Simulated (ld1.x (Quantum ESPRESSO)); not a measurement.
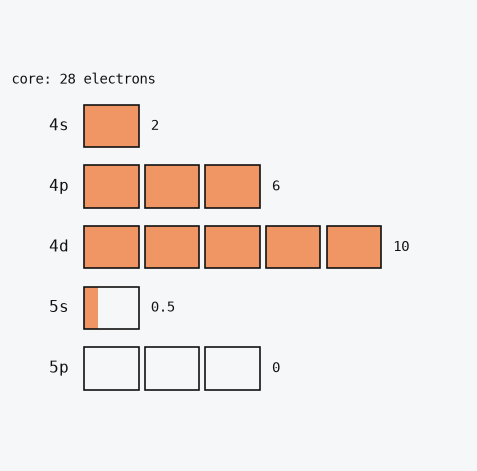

The valence shells of the reference configuration: a box for each of the 2l + 1 orbitals, shaded by the share of the shell that is filled, with the electron count at the right.

## Pseudopotential generation for Ag (part 1 of 2)

System: silver (Ag, Z = 47), core [Ar] 3d10, reference valence 4s2 4p6 4d10 5s0.5 5p0 (an ion of charge +0.5), valence charge 19.
Method: PAW potential, PBE, scalar-relativistic, made with ld1.x (Quantum ESPRESSO) 7.5.

**Input**
```
 &input
   title='Ag', zed=47., rel=1, dft='PBE', iswitch=3,
   config='[Kr] 4d10 5s0.5 5p0',
   nld=3, rlderiv=1.70, eminld=-9.0, emaxld=5.0, deld=0.04
 /
 &inputp
   pseudotype=3, lpaw=.true., tm=.true., lloc=-1, rcloc=1.25,
   nlcc=.true., rcore=0.75,
   which_augfun='BESSEL', rmatch_augfun=1.15,
   file_pseudopw='Ag.UPF', file_wfcaegen='ae.wfc', file_wfcncgen='nc.wfc', file_beta='beta', file_chi='chi', file_wfcusgen='us.wfc'
 /
6
4S  1  0   2.00   0.00  1.45  1.55  0.0
5S  2  0   0.50   0.00  1.45  1.55  0.0
4P  2  1   6.00   0.00  1.35  1.55  0.0
5P  3  1   0.00   0.00  1.35  1.55  0.0
4D  3  2  10.00   0.00  1.10  1.50  0.0
4D  3  2   0.00   2.05  1.10  1.50  0.0
 &test
   configts(1)='4s2 4p6 4d10 5s0.5 5p0'
 /
```

**Input of the test run**
```
 &input
   title='Ag', zed=47., rel=1, dft='PBE', iswitch=2,
   config='[Kr] 4d10 5s0.5 5p0'
 /
 &test
   file_pseudo='Ag.UPF', nconf=8,
   configts(1)='4s2 4p6 4d10 5s0.5 5p0',
   configts(2)='4s2 4p6 4d10 5s1 5p0',
   configts(3)='4s2 4p6 4d10 5s0 5p0',
   configts(4)='4s2 4p6 4d9 5s0 5p0',
   configts(5)='4s1 4p6 4d10 5s1 5p0',
   configts(6)='4s2 4p6 4d9 5s2 5p0',
   configts(7)='4s2 4p5 4d10 5s1 5p0',
   configts(8)='4s2 4p6 4d7 5s0 5p0'
 /
```

Launched with:
```bash
ld1.x < Ag.in > Ag.out
```

**Log**
```
     Program LD1 v.7.5
     --------------------------- All-electron run ----------------------------

     Ag
     scalar relativistic calculation

     atomic number is 47.00
     dft =PBE   lsd =0 sic =0 latt =0  beta=0.20 tr2=1.0E-14
     Exchange-correlation= PBE
                           (   1   4   3   4   0   0   0)
     mesh =1237 r(mesh) =  99.46963 a.u. xmin = -7.00 dx = 0.01250
     1 Ry =  13.60569312 eV, c = 137.03599908

     n l     nl                  e(Ry)          e(Ha)          e(eV)
     1 0     1S 1( 2.00)     -1862.0410      -931.0205    -25334.3579
     2 0     2S 1( 2.00)      -274.3991      -137.1996     -3733.3901
     2 1     2P 1( 6.00)      -246.1527      -123.0764     -3349.0785
     3 0     3S 1( 2.00)       -50.5373       -25.2687      -687.5955
     3 1     3P 1( 6.00)       -41.2600       -20.6300      -561.3712
     4 0     4S 1( 2.00)        -7.2749        -3.6374       -98.9796
     4 1     4P 1( 6.00)        -4.5945        -2.2973       -62.5114
     3 2     3D 1(10.00)       -26.6323       -13.3162      -362.3514
     4 2     4D 1(10.00)        -0.8355        -0.4178       -11.3676
     5 0     5S 1( 0.50)        -0.5670        -0.2835        -7.7151
     5 1     5P 1( 0.00)        -0.2458        -0.1229        -3.3446

     final scf error:  2.5E-15 reached in  30 iterations

     Etot =  -10631.853820 Ry,   -5315.926910 Ha, -144653.740399 eV

     Ekin =   11045.455165 Ry,    5522.727582 Ha,  150281.073373 eV
     Encl =  -25686.357857 Ry,  -12843.178928 Ha, -349480.702443 eV
     Eh   =    4307.060064 Ry,    2153.530032 Ha,   58600.537491 eV
     Exc  =    -298.011192 Ry,    -149.005596 Ha,   -4054.648820 eV

     normalization and overlap integrals

     s(1S/1S) =  1.000000  <r> =   0.0311  <r2> =    0.0013  r(max) =   0.0202
     s(2S/2S) =  1.000000  <r> =   0.1349  <r2> =    0.0215  r(max) =   0.1136
     s(2P/2P) =  1.000000  <r> =   0.1177  <r2> =    0.0169  r(max) =   0.0907
     s(3S/3S) =  1.000000  <r> =   0.3685  <r2> =    0.1554  r(max) =   0.3328
     s(3P/3P) =  1.000000  <r> =   0.3676  <r2> =    0.1569  r(max) =   0.3246
     s(4S/4S) =  1.000000  <r> =   0.9123  <r2> =    0.9437  r(max) =   0.8186
     s(4P/4P) =  1.000000  <r> =   1.0014  <r2> =    1.1507  r(max) =   0.8824
     s(3D/3D) =  1.000000  <r> =   0.3458  <r2> =    0.1425  r(max) =   0.2725
     s(4D/4D) =  1.000000  <r> =   1.4029  <r2> =    2.4327  r(max) =   1.0381
     s(5S/5S) =  1.000000  <r> =   2.9779  <r2> =   10.2170  r(max) =   2.4287
     s(5P/5P) =  1.000000  <r> =   4.2286  <r2> =   20.9124  r(max) =   3.3614

     ------------------------ End of All-electron run ------------------------

     --------------------- Generating PAW atomic setup --------------------

      Generating local potential from pseudized AE potential:
      Matching radius rcloc =   1.2500

      Local pseudo, rcloc= 1.252 Estimated cut-off energy=    16.06 Ry

      Computing core charge for nlcc:

       r > 0.75 : true rho core
       r < 0.75 : rho core = a sin(br)/r    a=  10.39  b=   3.73

      Integrated core pseudo-charge :   2.48
      Wfc-us  4S rcutus= 1.568  Estimated cut-off energy=    22.74 Ry
      Wfc-us  5S rcutus= 1.568  Estimated cut-off energy=    46.14 Ry
      Wfc-us  4P rcutus= 1.568  Estimated cut-off energy=    34.60 Ry
      Wfc-us  5P rcutus= 1.568  Estimated cut-off energy=    63.51 Ry
      Wfc-us  4D rcutus= 1.492  Estimated cut-off energy=    51.72 Ry
      Wfc-us  4D rcutus= 1.492  Estimated cut-off energy=    73.82 Ry

     Required augmentation: BESSEL   radius:    1.150000
     Suggested rho cutoff for augmentation:  73.57 Ry

     Estimated PAW energy = -556.980151 Ryd

     The PAW screened D coefficients
    13.00199     7.84699     0.00000     0.00000     0.00000     0.00000
     7.84699     3.93992     0.00000     0.00000     0.00000     0.00000
     0.00000     0.00000     1.40344     1.33453     0.00000     0.00000
     0.00000     0.00000     1.33453     0.44092     0.00000     0.00000
     0.00000     0.00000     0.00000     0.00000    -0.06214     0.07461
     0.00000     0.00000     0.00000     0.00000     0.07461     0.11424

     The PAW descreened D coefficients (US)
     4.75906     0.59231     0.00000     0.00000     0.00000     0.00000
     0.59231    -0.41466     0.00000     0.00000     0.00000     0.00000
     0.00000     0.00000     3.72207    -0.65818     0.00000     0.00000
     0.00000     0.00000    -0.65818    -0.74614     0.00000     0.00000
     0.00000     0.00000     0.00000     0.00000     1.91759     1.47147
     0.00000     0.00000     0.00000     0.00000     1.47147     1.07782

     ------------------- End of pseudopotential generation -------------------

     --------------------------- All-electron run ----------------------------

     Ag
     scalar relativistic calculation

     atomic number is 47.00
     dft = SLA  PW   PBX  PBC   lsd =0 sic =0 latt =0  beta=0.20 tr2=1.0E-14
     Exchange-correlation=  SLA  PW   PBX  PBC
                           (   1   4   3   4   0   0   0)
     mesh =1237 r(mesh) =  99.46963 a.u. xmin = -7.00 dx = 0.01250
     1 Ry =  13.60569312 eV, c = 137.03599908

     n l     nl                  e(Ry)          e(Ha)          e(eV)
     1 0     1S 1( 2.00)     -1862.0410      -931.0205    -25334.3579
     2 0     2S 1( 2.00)      -274.3991      -137.1996     -3733.3901
     2 1     2P 1( 6.00)      -246.1527      -123.0764     -3349.0785
     3 0     3S 1( 2.00)       -50.5373       -25.2687      -687.5955
     3 1     3P 1( 6.00)       -41.2600       -20.6300      -561.3712
     4 0     4S 1( 2.00)        -7.2749        -3.6374       -98.9796
     4 1     4P 1( 6.00)        -4.5945        -2.2973       -62.5114
     3 2     3D 1(10.00)       -26.6323       -13.3162      -362.3514
     4 2     4D 1(10.00)        -0.8355        -0.4178       -11.3676
     5 0     5S 1( 0.50)        -0.5670        -0.2835        -7.7151
     5 1     5P 1( 0.00)        -0.2458        -0.1229        -3.3446

     final scf error:  2.5E-15 reached in  30 iterations

     Etot =  -10631.853820 Ry,   -5315.926910 Ha, -144653.740399 eV

     Ekin =   11045.455165 Ry,    5522.727582 Ha,  150281.073373 eV
     Encl =  -25686.357857 Ry,  -12843.178928 Ha, -349480.702443 eV
     Eh   =    4307.060064 Ry,    2153.530032 Ha,   58600.537491 eV
     Exc  =    -298.011192 Ry,    -149.005596 Ha,   -4054.648820 eV

     normalization and overlap integrals

     s(1S/1S) =  1.000000  <r> =   0.0311  <r2> =    0.0013  r(max) =   0.0202
     s(2S/2S) =  1.000000  <r> =   0.1349  <r2> =    0.0215  r(max) =   0.1136
     s(2P/2P) =  1.000000  <r> =   0.1177  <r2> =    0.0169  r(max) =   0.0907
     s(3S/3S) =  1.000000  <r> =   0.3685  <r2> =    0.1554  r(max) =   0.3328
     s(3P/3P) =  1.000000  <r> =   0.3676  <r2> =    0.1569  r(max) =   0.3246
     s(4S/4S) =  1.000000  <r> =   0.9123  <r2> =    0.9437  r(max) =   0.8186
     s(4P/4P) =  1.000000  <r> =   1.0014  <r2> =    1.1507  r(max) =   0.8824
     s(3D/3D) =  1.000000  <r> =   0.3458  <r2> =    0.1425  r(max) =   0.2725
     s(4D/4D) =  1.000000  <r> =   1.4029  <r2> =    2.4327  r(max) =   1.0381
     s(5S/5S) =  1.000000  <r> =   2.9779  <r2> =   10.2170  r(max) =   2.4287
     s(5P/5P) =  1.000000  <r> =   4.2286  <r2> =   20.9124  r(max) =   3.3614

     ------------------------ End of All-electron run ------------------------

     Computing logarithmic derivative in   1.70084
     Computing logarithmic derivative in   1.70084
     Computing the partial wave expansion
     R is outside the sphere for l=    0 j= 0.00
     R is outside the sphere for l=    0 j= 0.00
     R is outside the sphere for l=    1 j= 0.00
     R is outside the sphere for l=    1 j= 0.00
     R is outside the sphere for l=    2 j= 0.00
     R is outside the sphere for l=    2 j= 0.00

     ---------------------- Testing the pseudopotential ----------------------

     Ag
     scalar relativistic calculation

     atomic number is 47.00   valence charge is 19.00
     dft = SLA  PW   PBX  PBC   lsd =0 sic =0 latt =0  beta=0.20 tr2=1.0E-14
     mesh =1237 r(mesh) =  99.46963 xmin = -7.00 dx = 0.01250

     n l     nl             e AE (Ry)        e PS (Ry)    De AE-PS (Ry)
     1 0     4S   1( 2.00)       -7.27486       -7.27485       -0.00001
     2 1     4P   1( 6.00)       -4.59451       -4.59449       -0.00002
     3 2     4D   1(10.00)       -0.83550       -0.83550       -0.00000
     2 0     5S   1( 0.50)       -0.56705       -0.56705        0.00000
     3 1     5P   1( 0.00)       -0.24582       -0.24582       -0.00000

     eps = 9.9E-15  iter = 12

     Etot =  -10631.853820 Ry,   -5315.926910 Ha, -144653.740399 eV
     Etotps =  -556.980174 Ry,    -278.490087 Ha,   -7578.101329 eV

     Ekin =     392.417583 Ry,     196.208792 Ha,    5339.113213 eV
     Encl =    -903.653007 Ry,    -451.826503 Ha,  -12294.825497 eV
     Ehrt =     252.266376 Ry,     126.133188 Ha,    3432.258893 eV
     Ecxc =    -298.011127 Ry,    -149.005563 Ha,   -4054.647937 eV
     (Ecc =      -4.553431 Ry,      -2.276715 Ha,     -61.952582 eV)

     ---------------------- End of pseudopotential test ----------------------
```

**Output of the test run (extracts)**
```
     ---------------------- Testing the pseudopotential ----------------------

     Ag
     scalar relativistic calculation

     atomic number is 47.00   valence charge is 19.00
     dft =SLA  PW   PBX  PBC   lsd =0 sic =0 latt =0  beta=0.20 tr2=1.0E-14
     mesh =1237 r(mesh) =  99.46963 xmin = -7.00 dx = 0.01250

     n l     nl             e AE (Ry)        e PS (Ry)    De AE-PS (Ry)
     1 0     4S   1( 2.00)       -7.27486       -7.27485       -0.00001
     2 1     4P   1( 6.00)       -4.59451       -4.59449       -0.00002
     3 2     4D   1(10.00)       -0.83550       -0.83550       -0.00000
     2 0     5S   1( 0.50)       -0.56705       -0.56705        0.00000
     3 1     5P   1( 0.00)       -0.24582       -0.24582       -0.00000

     eps = 9.7E-15  iter = 12

     Etot =  -10631.853820 Ry,   -5315.926910 Ha, -144653.740400 eV
     Etotps =  -556.980174 Ry,    -278.490087 Ha,   -7578.101328 eV

     Ekin =     392.417577 Ry,     196.208789 Ha,    5339.113132 eV
     Encl =    -903.653001 Ry,    -451.826500 Ha,  -12294.825420 eV
     Ehrt =     252.266376 Ry,     126.133188 Ha,    3432.258894 eV
     Ecxc =    -298.011127 Ry,    -149.005563 Ha,   -4054.647934 eV
     (Ecc =      -4.553431 Ry,      -2.276715 Ha,     -61.952582 eV)

     ---------------------- End of pseudopotential test ----------------------

     ---------------------- Testing the pseudopotential ----------------------

     Ag
     scalar relativistic calculation

     atomic number is 47.00   valence charge is 19.00
     dft =SLA  PW   PBX  PBC   lsd =0 sic =0 latt =0  beta=0.20 tr2=1.0E-14
     mesh =1237 r(mesh) =  99.46963 xmin = -7.00 dx = 0.01250

     n l     nl             e AE (Ry)        e PS (Ry)    De AE-PS (Ry)
     1 0     4S   1( 2.00)       -6.98613       -6.99462        0.00850  !
     2 1     4P   1( 6.00)       -4.30458       -4.30693        0.00235
     3 2     4D   1(10.00)       -0.54707       -0.54507       -0.00200
     2 0     5S   1( 1.00)       -0.32373       -0.32596        0.00223
     3 1     5P   1( 0.00)       -0.05415       -0.05306       -0.00109

     eps = 6.1E-15  iter = 30

     Etot =  -10632.075544 Ry,   -5316.037772 Ha, -144656.757108 eV
     Etotps =  -557.202490 Ry,    -278.601245 Ha,   -7581.126088 eV
     dEtot_ae =      -0.221724 Ry
     dEtot_ps =      -0.222316 Ry,   Delta E=       0.000592 Ry

     Ekin =     396.762493 Ry,     198.381247 Ha,    5398.228726 eV
     Encl =    -913.346375 Ry,    -456.673188 Ha,  -12426.710500 eV
     Ehrt =     257.692150 Ry,     128.846075 Ha,    3506.080308 eV
     Ecxc =    -298.310758 Ry,    -149.155379 Ha,   -4058.724623 eV
     (Ecc =      -4.553431 Ry,      -2.276715 Ha,     -61.952582 eV)

     ---------------------- End of pseudopotential test ----------------------

     ---------------------- Testing the pseudopotential ----------------------

     Ag
     scalar relativistic calculation

     atomic number is 47.00   valence charge is 19.00
     dft =SLA  PW   PBX  PBC   lsd =0 sic =0 latt =0  beta=0.20 tr2=1.0E-14
     mesh =1237 r(mesh) =  99.46963 xmin = -7.00 dx = 0.01250

     n l     nl             e AE (Ry)        e PS (Ry)    De AE-PS (Ry)
     1 0     4S   1( 2.00)       -7.59065       -7.57643       -0.01422  !
     2 1     4P   1( 6.00)       -4.91145       -4.90481       -0.00664  !
     3 2     4D   1(10.00)       -1.14941       -1.14909       -0.00033
     2 0     5S   1( 0.00)       -0.82952       -0.82478       -0.00474
     3 1     5P   1( 0.00)       -0.46274       -0.46387        0.00113

     eps = 5.3E-15  iter = 24

     Etot =  -10631.505396 Ry,   -5315.752698 Ha, -144648.999851 eV
     Etotps =  -556.632875 Ry,    -278.316437 Ha,   -7573.376079 eV
     dEtot_ae =       0.348424 Ry
     dEtot_ps =       0.347299 Ry,   Delta E=       0.001125 Ry

     Ekin =     387.680100 Ry,     193.840050 Ha,    5274.656472 eV
     Encl =    -893.161251 Ry,    -446.580626 Ha,  -12152.077897 eV
     Ehrt =     246.544532 Ry,     123.272266 Ha,    3354.409250 eV
     Ecxc =    -297.696256 Ry,    -148.848128 Ha,   -4050.363905 eV
     (Ecc =      -4.553431 Ry,      -2.276715 Ha,     -61.952582 eV)

     ---------------------- End of pseudopotential test ----------------------
```

(Continued in part 2.) Outcome of the run: generated, but the overlap operator is not positive, so unusable.

Time and hardware: the calculation behind this took 4.5 s (wall time) on one thread (processor not recorded).
